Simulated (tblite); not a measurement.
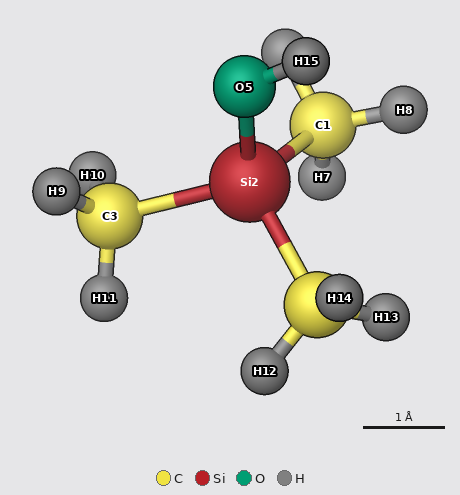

Figure 1. The starting structure (ball-and-stick view, seen at a tilt; atoms are numbered from 1 in the order of the input).

Geometry relaxation, with input and output: C3H10OSi (part 1 of 2)

C3H10OSi, computed with GFN2-xTB geometry optimisation, gas phase (tblite 0.8.0).

### Input file
```
{"job": {"kind": "relax", "xc": "GFN2-xTB", "basis": "xTB"}, "charge": 0, "multiplicity": 1}
C      0.065267     1.225992    -0.816596
Si    -0.477592    -0.475750    -1.253593
C      0.948185    -1.391052    -2.028281
C     -0.985287    -1.355558     0.263360
O     -1.802895    -0.400442    -2.402760
H      0.317640     1.735967    -1.703804
H      0.871792     1.202727    -0.211814
H     -0.714001     1.734517    -0.325836
H      0.598718    -1.923992    -2.852499
H      1.663536    -0.697490    -2.338638
H      1.358832    -2.031400    -1.334551
H     -0.371785    -2.198756     0.413807
H     -0.913638    -0.713459     1.075558
H     -1.949291    -1.667222     0.184349
H     -2.709048    -0.072129    -2.216356
```

The first line tells a small driver script what to run in tblite; the rest is the geometry in Å.

Launch command:
```bash
OMP_NUM_THREADS=1 python <driver script> task.json out
```

### Log
```
step      E/eV     max force
  0    -471.07193    3.579
  1    -471.60795    2.024
  2    -471.74439    0.601
  3    -471.76893    0.489
  4    -471.83986    0.349
  5    -471.85934    0.450
  6    -471.88387    0.431
  7    -471.89423    0.248
  8    -471.89815    0.125
  9    -471.89998    0.118
 10    -471.90275    0.133
 11    -471.90568    0.143
 12    -471.90848    0.142
 13    -471.91117    0.154
 14    -471.91493    0.160
 15    -471.92016    0.204
 16    -471.92573    0.179
 17    -471.92932    0.102
 18    -471.93039    0.051
 19    -471.93067    0.050
 20    -471.93095    0.047
 21    -471.93117    0.034
 22    -471.93134    0.032
 23    -471.93148    0.030
 24    -471.93164    0.041
 25    -471.93183    0.046
 26    -471.93199    0.026
 27    -471.93210    0.024
 28    -471.93219    0.029
 29    -471.93230    0.046
 30    -471.93244    0.050
 31    -471.93259    0.034
 32    -471.93271    0.031
 33    -471.93283    0.036
 34    -471.93297    0.052
 35    -471.93313    0.050
 36    -471.93325    0.027
 37    -471.93332    0.028
 38    -471.93340    0.030
 39    -471.93353    0.052
 40    -471.93375    0.068
 41    -471.93401    0.058
 42    -471.93420    0.033
 43    -471.93429    0.019
 44    -471.93433    0.021
 45    -471.93440    0.032
 46    -471.93455    0.039
 47    -471.93481    0.046
 48    -471.93511    0.053
 49    -471.93538    0.055
 50    -471.93571    0.051
 51    -471.93609    0.051
 52    -471.93639    0.074
 53    -471.93668    0.063
 54    -471.93703    0.047
 55    -471.93742    0.045
 56    -471.93794    0.050
 57    -471.93848    0.048
 58    -471.93843    0.087
 59    -471.93886    0.074
 60    -471.93900    0.048
 61    -471.93939    0.050
 62    -471.93964    0.080
 63    -471.94020    0.120
 64    -471.94087    0.126
 65    -471.94189    0.090
 66    -471.94275    0.083
 67    -471.94338    0.105
 68    -471.94399    0.077
 69    -471.94459    0.066
 70    -471.94562    0.094
 71    -471.94609    0.061
 72    -471.94695    0.067
 73    -471.94772    0.058
 74    -471.94812    0.051
 75    -471.94823    0.084
 76    -471.94864    0.038
 77    -471.94878    0.032
 78    -471.94905    0.030
 79    -471.94920    0.032
 80    -471.94957    0.053
 81    -471.94991    0.058
 82    -471.95043    0.059
 83    -471.95102    0.051
 84    -471.95161    0.046
 85    -471.95141    0.129
 86    -471.95089    0.176
 87    -471.95212    0.025
 88    -471.95231    0.031
 89    -471.94722    0.333
 90    -471.95243    0.029
 91    -471.95253    0.026
 92    -471.94760    0.335
 93    -471.95267    0.025
 94    -471.95279    0.023
 95    -471.94773    0.340
 96    -471.95294    0.020
 97    -471.95306    0.018
 98    -471.95113    0.229
 99    -471.95325    0.014
100    -471.95337    0.012
101    -471.95327    0.102
102    -471.95358    0.014
103    -471.95365    0.020
104    -471.95378    0.046
105    -471.95387    0.030
106    -471.95413    0.027
107    -471.95423    0.025
108    -471.95432    0.023
109    -471.95441    0.031
110    -471.95455    0.036
111    -471.95476    0.061
112    -471.95491    0.030
113    -471.95510    0.044
114    -471.95532    0.068
115    -471.95552    0.048
116    -471.95602    0.052
117    -471.95650    0.070
118    -471.95708    0.084
119    -471.95764    0.115
120    -471.95838    0.085
121    -471.95902    0.076
122    -471.95941    0.041
123    -471.95970    0.058
124    -471.95992    0.037
125    -471.96013    0.036
126    -471.96055    0.051
127    -471.96094    0.072
128    -471.96150    0.074
129    -471.96216    0.058
130    -471.96279    0.072
131    -471.96328    0.120
132    -471.96396    0.086
133    -471.96484    0.083
134    -471.96605    0.049
135    -471.96669    0.099
136    -471.96763    0.099
137    -471.96864    0.061
138    -471.96995    0.054
139    -471.97130    0.115
140    -471.97128    0.182
141    -471.97288    0.080
142    -471.97335    0.044
143    -471.97387    0.056
144    -471.97421    0.036
145    -471.97450    0.026
146    -471.97470    0.050
147    -471.97482    0.031
148    -471.97494    0.029
149    -471.97511    0.025
150    -471.97517    0.027
151    -471.97525    0.017
152    -471.97530    0.015
153    -471.97535    0.015
154    -471.97538    0.018
155    -471.97540    0.013
156    -471.97542    0.011
157    -471.97544    0.011
158    -471.97546    0.016
159    -471.97548    0.014
160    -471.97550    0.010
161    -471.97551    0.009
162    -471.97552    0.012
163    -471.97553    0.011
164    -471.97554    0.010
165    -471.97556    0.011
166    -471.97558    0.012
167    -471.97560    0.014
168    -471.97562    0.018
169    -471.97564    0.016
170    -471.97566    0.010
171    -471.97567    0.011
172    -471.97569    0.008
173    -471.97570    0.010
174    -471.97571    0.010
175    -471.97573    0.016
176    -471.97577    0.022
177    -471.97582    0.021
178    -471.97585    0.014
179    -471.97587    0.011
180    -471.97588    0.009
181    -471.97589    0.012
182    -471.97590    0.010
183    -471.97591    0.008
184    -471.97592    0.008
185    -471.97593    0.010
186    -471.97595    0.013
187    -471.97597    0.012
188    -471.97599    0.013
189    -471.97600    0.013
190    -471.97602    0.013
191    -471.97605    0.012
192    -471.97607    0.011
193    -471.97611    0.011
194    -471.97615    0.011
195    -471.97618    0.011
196    -471.97620    0.011
197    -471.97622    0.010
198    -471.97623    0.009
199    -471.97624    0.012
200    -471.97625    0.009
201    -471.97625    0.009
202    -471.97627    0.001
```

### Trajectory as extended XYZ (Å, eV, eV/Å), 27 frames, from step=0 to step=202
```
15
Properties=species:S:1:pos:R:3:forces:R:3 step=0 energy=-471.07193
C     0.0653    1.2260   -0.8166   -1.5370   0.1230  -1.2550
Si   -0.4776   -0.4758   -1.2536   -2.2460   0.1330  -2.7830
C     0.9482   -1.3911   -2.0283   -1.1210   0.9290  -0.1930
C    -0.9853   -1.3556    0.2634    1.0590  -0.1210   0.0170
O    -1.8029   -0.4004   -2.4028    0.6390   0.1210   1.2340
H     0.3176    1.7360   -1.7038    0.2530   0.8220  -0.8930
H     0.8718    1.2027   -0.2118    2.5720   0.0220   1.9300
H    -0.7140    1.7345   -0.3258   -0.8660   0.8400   0.5370
H     0.5987   -1.9240   -2.8525   -0.3120  -0.9300  -1.3130
H     1.6635   -0.6975   -2.3386    1.2000   0.8550  -0.5900
H     1.3588   -2.0314   -1.3346    0.9800  -1.4040   1.2810
H    -0.3718   -2.1988    0.4138    0.6080  -0.9380   0.4150
H    -0.9136   -0.7135    1.0756    0.1600   0.9160   1.6320
H    -1.9493   -1.6672    0.1843   -2.7060  -1.0000  -0.0620
H    -2.7090   -0.0721   -2.2164    1.3180  -0.3670   0.0420
15
Properties=species:S:1:pos:R:3:forces:R:3 step=8 energy=-471.89815
C     0.0411    1.2820   -0.8388    0.0200   0.0300   0.0290
Si   -0.5387   -0.4712   -1.3133    0.0310   0.0080   0.0920
C     0.9282   -1.3932   -2.0910    0.0800  -0.0540  -0.0160
C    -1.0407   -1.3789    0.2943    0.0090  -0.0030   0.0270
O    -1.7525   -0.4370   -2.4159    0.0380  -0.0320   0.0570
H     0.3316    1.8629   -1.7089   -0.0080  -0.0190  -0.0300
H     0.9072    1.2211   -0.1860   -0.0140   0.0460  -0.0040
H    -0.7208    1.8487   -0.3121   -0.0380  -0.0080   0.0140
H     0.6558   -1.9989   -2.9474   -0.0790   0.0380  -0.0180
H     1.7091   -0.7078   -2.4018   -0.0230   0.0430  -0.0890
H     1.3728   -2.0533   -1.3534    0.0290  -0.0620  -0.0080
H    -0.3919   -2.2294    0.4720   -0.0160  -0.0910  -0.0280
H    -0.9311   -0.7363    1.1616   -0.1100   0.0540   0.0230
H    -2.0613   -1.7522    0.2754    0.0290   0.0590  -0.0110
H    -2.6085   -0.0846   -2.1822    0.0520  -0.0070  -0.0380
15
Properties=species:S:1:pos:R:3:forces:R:3 step=16 energy=-471.92573
C     0.0429    1.3104   -0.8233    0.0390  -0.1270   0.0300
Si   -0.4834   -0.4782   -1.2574   -0.1640   0.0280   0.0160
C     0.9396   -1.4020   -2.1114    0.0750  -0.0760  -0.0310
C    -1.0558   -1.3864    0.3336   -0.0460   0.0840  -0.1520
O    -1.6846   -0.4930   -2.3808    0.0390   0.0520   0.0740
H     0.3086    1.8673   -1.7195   -0.0110  -0.0330   0.0710
H     0.9140    1.2969   -0.1693   -0.1110   0.0730  -0.0790
H    -0.7444    1.8622   -0.3132    0.0500  -0.0450  -0.0250
H     0.5872   -1.9782   -2.9614   -0.0520   0.0160   0.0450
H     1.6956   -0.7165   -2.4802    0.0080   0.0220   0.0050
H     1.4308   -2.0904   -1.4286   -0.0070   0.0370  -0.0310
H    -0.4383   -2.2612    0.5110   -0.0400   0.0250   0.0970
H    -0.9928   -0.7430    1.2067    0.0240  -0.0800   0.0020
H    -2.0877   -1.7286    0.2526    0.1280   0.0400  -0.0080
H    -2.5313   -0.0875   -2.2064    0.0670  -0.0170  -0.0130
15
Properties=species:S:1:pos:R:3:forces:R:3 step=24 energy=-471.93164
C     0.0417    1.3036   -0.8191    0.0110  -0.0080   0.0100
Si   -0.4731   -0.4837   -1.2494   -0.0270   0.0160   0.0270
C     0.9440   -1.4040   -2.1179   -0.0040  -0.0100   0.0010
C    -1.0555   -1.3832    0.3362   -0.0050   0.0020  -0.0080
O    -1.6651   -0.4929   -2.3779    0.0100   0.0180   0.0200
H     0.3005    1.8579   -1.7170   -0.0150  -0.0020   0.0030
H     0.9097    1.3221   -0.1672   -0.0150  -0.0110  -0.0010
H    -0.7515    1.8495   -0.3148   -0.0070  -0.0170  -0.0090
H     0.5608   -1.9748   -2.9569    0.0180  -0.0070  -0.0040
H     1.6913   -0.7149   -2.4981   -0.0080  -0.0150  -0.0140
H     1.4458   -2.0937   -1.4470    0.0120   0.0070  -0.0050
H    -0.4538   -2.2634    0.5387    0.0030  -0.0030  -0.0030
H    -0.9989   -0.7502    1.2166   -0.0030   0.0140  -0.0220
H    -2.0852   -1.7171    0.2383    0.0140   0.0070   0.0090
H    -2.5103   -0.0833   -2.2122    0.0150   0.0070  -0.0040
15
Properties=species:S:1:pos:R:3:forces:R:3 step=32 energy=-471.93271
C     0.0383    1.2975   -0.8143   -0.0010   0.0020   0.0010
Si   -0.4682   -0.4894   -1.2484   -0.0140   0.0050  -0.0150
C     0.9458   -1.4105   -2.1234   -0.0020   0.0060   0.0080
C    -1.0561   -1.3825    0.3372    0.0080   0.0030  -0.0030
O    -1.6567   -0.4775   -2.3788   -0.0160  -0.0210  -0.0150
H     0.2895    1.8551   -1.7119    0.0150   0.0010   0.0010
H     0.9037    1.3223   -0.1602   -0.0070   0.0070   0.0010
H    -0.7638    1.8343   -0.3146   -0.0010  -0.0060   0.0190
H     0.5632   -1.9907   -2.9568    0.0080  -0.0030   0.0260
H     1.6843   -0.7182   -2.5154   -0.0060  -0.0130  -0.0080
H     1.4594   -2.0888   -1.4493    0.0040   0.0040  -0.0170
H    -0.4552   -2.2607    0.5492    0.0060  -0.0090  -0.0040
H    -0.9974   -0.7386    1.2093   -0.0130   0.0040   0.0030
H    -2.0861   -1.7157    0.2431    0.0110   0.0090   0.0010
H    -2.5001   -0.0647   -2.2134    0.0080   0.0120   0.0020
15
Properties=species:S:1:pos:R:3:forces:R:3 step=40 energy=-471.93375
C     0.0322    1.2929   -0.8092    0.0010  -0.0010   0.0020
Si   -0.4689   -0.4926   -1.2540    0.0450  -0.0280  -0.0430
C     0.9476   -1.4162   -2.1270    0.0020  -0.0020  -0.0020
C    -1.0535   -1.3784    0.3355    0.0000   0.0010  -0.0030
O    -1.6606   -0.4830   -2.3822    0.0010   0.0030   0.0140
H     0.2857    1.8600   -1.7000    0.0000   0.0080  -0.0040
H     0.8937    1.3179   -0.1508    0.0130  -0.0090   0.0060
H    -0.7742    1.8183   -0.3048   -0.0090   0.0170   0.0020
H     0.5626   -2.0179   -2.9447    0.0040   0.0160   0.0360
H     1.6748   -0.7243   -2.5426   -0.0300  -0.0200   0.0040
H     1.4788   -2.0778   -1.4487   -0.0220   0.0330  -0.0130
H    -0.4511   -2.2537    0.5534    0.0100  -0.0120   0.0040
H    -0.9989   -0.7272    1.2017    0.0040   0.0060   0.0250
H    -2.0825   -1.7129    0.2444   -0.0150  -0.0120  -0.0100
H    -2.4853   -0.0330   -2.2185   -0.0040   0.0000  -0.0180
15
Properties=species:S:1:pos:R:3:forces:R:3 step=48 energy=-471.93511
C     0.0261    1.2890   -0.7956   -0.0070   0.0080  -0.0210
Si   -0.4641   -0.4956   -1.2583   -0.0070   0.0020   0.0160
C     0.9464   -1.4223   -2.1334   -0.0270  -0.0100   0.0060
C    -1.0473   -1.3765    0.3360   -0.0020  -0.0140  -0.0060
O    -1.6593   -0.4868   -2.3824    0.0230   0.0020  -0.0180
H     0.2791    1.8715   -1.6763    0.0190  -0.0050  -0.0180
H     0.8847    1.3087   -0.1329   -0.0060   0.0090   0.0050
H    -0.7880    1.8042   -0.2917    0.0150  -0.0050   0.0190
H     0.5493   -2.0757   -2.9021   -0.0260  -0.0020  -0.0260
H     1.6398   -0.7373   -2.6106   -0.0070  -0.0040   0.0080
H     1.5118   -2.0391   -1.4433    0.0320   0.0290   0.0310
H    -0.4432   -2.2485    0.5654    0.0170   0.0150  -0.0050
H    -1.0039   -0.7180    1.1989   -0.0040  -0.0240  -0.0110
H    -2.0727   -1.7200    0.2365   -0.0170   0.0000   0.0070
H    -2.4582    0.0183   -2.2579   -0.0030  -0.0020   0.0110
15
Properties=species:S:1:pos:R:3:forces:R:3 step=56 energy=-471.93794
C     0.0251    1.2890   -0.7785    0.0020   0.0060  -0.0090
Si   -0.4710   -0.4900   -1.2591   -0.0200   0.0030   0.0290
C     0.9315   -1.4305   -2.1298    0.0100   0.0070  -0.0100
C    -1.0447   -1.3862    0.3311   -0.0070   0.0030  -0.0020
O    -1.6484   -0.4693   -2.4008   -0.0020   0.0050  -0.0080
H     0.2864    1.8766   -1.6537    0.0000   0.0040  -0.0030
H     0.8795    1.3016   -0.1108    0.0250  -0.0170  -0.0020
H    -0.7850    1.8037   -0.2675   -0.0080  -0.0040  -0.0220
H     0.5211   -2.1652   -2.8161    0.0240  -0.0010   0.0450
H     1.5606   -0.7612   -2.7083   -0.0080   0.0010   0.0010
H     1.5695   -1.9484   -1.4200   -0.0180   0.0100  -0.0260
H    -0.4139   -2.2401    0.5599   -0.0220   0.0220  -0.0080
H    -1.0194   -0.7274    1.1945    0.0060  -0.0130  -0.0050
H    -2.0621   -1.7542    0.2358    0.0020  -0.0150  -0.0220
H    -2.4286    0.0736   -2.3243    0.0170  -0.0100   0.0410
15
Properties=species:S:1:pos:R:3:forces:R:3 step=64 energy=-471.94087
C     0.0316    1.2901   -0.7723    0.0250   0.0030   0.0010
Si   -0.4754   -0.4822   -1.2546   -0.0210   0.0010   0.0040
C     0.9229   -1.4271   -2.1203   -0.0010  -0.0170   0.0050
C    -1.0552   -1.3967    0.3214    0.0150  -0.0080  -0.0060
O    -1.6315   -0.4379   -2.4156   -0.1190   0.0390   0.0140
H     0.3021    1.8737   -1.6478   -0.0240   0.0090   0.0110
H     0.8876    1.2904   -0.1069    0.0110   0.0140   0.0280
H    -0.7773    1.8083   -0.2627    0.0280   0.0140  -0.0200
H     0.5128   -2.2414   -2.7073    0.0060  -0.0150  -0.0340
H     1.4774   -0.7809   -2.7919    0.0200  -0.0140  -0.0200
H     1.6236   -1.8535   -1.4113    0.0380   0.0240   0.0230
H    -0.3998   -2.2333    0.5416   -0.0120  -0.0140   0.0270
H    -1.0480   -0.7472    1.1921   -0.0230  -0.0110  -0.0140
H    -2.0594   -1.7973    0.2169    0.0070   0.0250  -0.0270
H    -2.4109    0.1070   -2.3289    0.0510  -0.0510   0.0090
15
Properties=species:S:1:pos:R:3:forces:R:3 step=72 energy=-471.94695
C     0.0573    1.2927   -0.7740   -0.0180   0.0170  -0.0090
Si   -0.4746   -0.4757   -1.2545    0.0010   0.0220   0.0220
C     0.9272   -1.4225   -2.1131    0.0110  -0.0120  -0.0210
C    -1.0687   -1.4136    0.3022   -0.0200   0.0010   0.0010
O    -1.6495   -0.4104   -2.3986   -0.0420   0.0300   0.0440
H     0.3229    1.8686   -1.6562    0.0520  -0.0170   0.0040
H     0.9131    1.2937   -0.1061   -0.0320   0.0040  -0.0310
H    -0.7461    1.8309   -0.2776   -0.0010  -0.0210   0.0460
H     0.5380   -2.3035   -2.6143    0.0300   0.0090   0.0110
H     1.4175   -0.8080   -2.8615    0.0010  -0.0200  -0.0010
H     1.6820   -1.7464   -1.4023   -0.0210   0.0140  -0.0320
H    -0.4114   -2.2455    0.5356   -0.0040   0.0190   0.0110
H    -1.1068   -0.7761    1.1805    0.0100   0.0050  -0.0140
H    -2.0634   -1.8246    0.1565   -0.0100  -0.0080  -0.0120
H    -2.4371    0.1123   -2.2643    0.0410  -0.0430  -0.0180
15
Properties=species:S:1:pos:R:3:forces:R:3 step=80 energy=-471.94957
C     0.0626    1.2913   -0.7643    0.0080  -0.0090   0.0000
Si   -0.4720   -0.4734   -1.2556   -0.0100   0.0000   0.0060
C     0.9263   -1.4238   -2.1191    0.0300  -0.0240  -0.0130
C    -1.0775   -1.4177    0.2928    0.0050   0.0060   0.0080
O    -1.6548   -0.3982   -2.3894   -0.0010   0.0010  -0.0200
H     0.3422    1.8682   -1.6416   -0.0160   0.0070   0.0140
H     0.9154    1.2882   -0.0944    0.0050  -0.0220   0.0100
H    -0.7408    1.8240   -0.2608    0.0140   0.0010  -0.0200
H     0.5608   -2.3592   -2.5338    0.0130   0.0470   0.0210
H     1.3570   -0.8497   -2.9345   -0.0260  -0.0170   0.0280
H     1.7257   -1.6598   -1.4217   -0.0230   0.0100  -0.0390
H    -0.4109   -2.2362    0.5459   -0.0030   0.0080  -0.0070
H    -1.1388   -0.7757    1.1666   -0.0250   0.0000  -0.0100
H    -2.0625   -1.8457    0.1267    0.0170   0.0080   0.0130
H    -2.4324    0.1396   -2.2645    0.0110  -0.0170   0.0080
```

The GFN2-xTB geometry optimisation behind this (15 atoms in its input) took 2.9 s of wall time on one thread of Arm Neoverse V1. The host was shared with other jobs.
